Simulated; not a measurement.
## Single-point calculation of AlN

The run: single-point calculation of AlN (Pm-3m, 2 atoms in the cell). Method and program: density functional or hybrid calculation with the settings of its input, plane waves.

The structure was built on a prototype by a generator. The geometry comes from this level: r2SCAN.

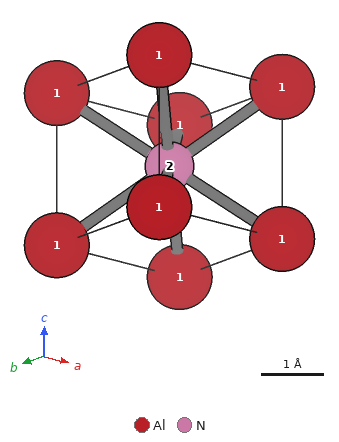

**Figure 1.** The input geometry (ball-and-stick view of the cell of the calculation, seen at an oblique angle; atoms are numbered from 1 in the order of the input). Near neighbours in the crystal (not all of them lie inside the picture): Al has 8 N at 2.24 Å; N has 8 Al at 2.24 Å.

Input file
```yaml
crystal:
  lattice:
    - [2.5854596279, 0.0, 0.0]
    - [0.0, 2.5854596279, 0.0]
    - [0.0, 0.0, 2.5854596279]
  atoms:
    - { symbol: Al, position: [0.0, 0.0, 0.0] }
    - { symbol: "N", position: [0.5, 0.5, 0.5] }
kpoints:
  mp_grid: { grid: [4, 4, 4] }
hamiltonian:
  xc: { exchange: pbe, correlation: pbe, exx: { coeff: -0.2, omega: 0.3 } }
scf:
  occupations: { method: fermi_dirac, width: 0.02 }
  n_extra_bands: 4
output:
  forces: true
  stress: true
  eigenvalues: true
```

Run on 4 CPU threads, shared host.

Command:
```bash
dft run input.yaml --threads 4 --pin off --max-ram 3686MiB --backend cpu --events-out ev --progress --plain --runs-dir out
```

The program's output
```
Error: invalid value for `hamiltonian.xc.exx.coeff`: must be finite and in (0, 1]; got -0.2
```

Outcome

| quantity | value |
| --- | --- |
| outcome | refused by the program |
| space group (tolerance 0.01 Å) | Pm-3m (221) |

Some settings of this run were drawn to be unusual or wrong. The program refused the input: “invalid value for `hamiltonian.xc.exx.coeff`: must be finite and in (0, 1]; got -0.2”

The run behind this (2 atoms in its input) lasted 0.49 s of wall time on 4 threads (processor not recorded). The program was a development build.
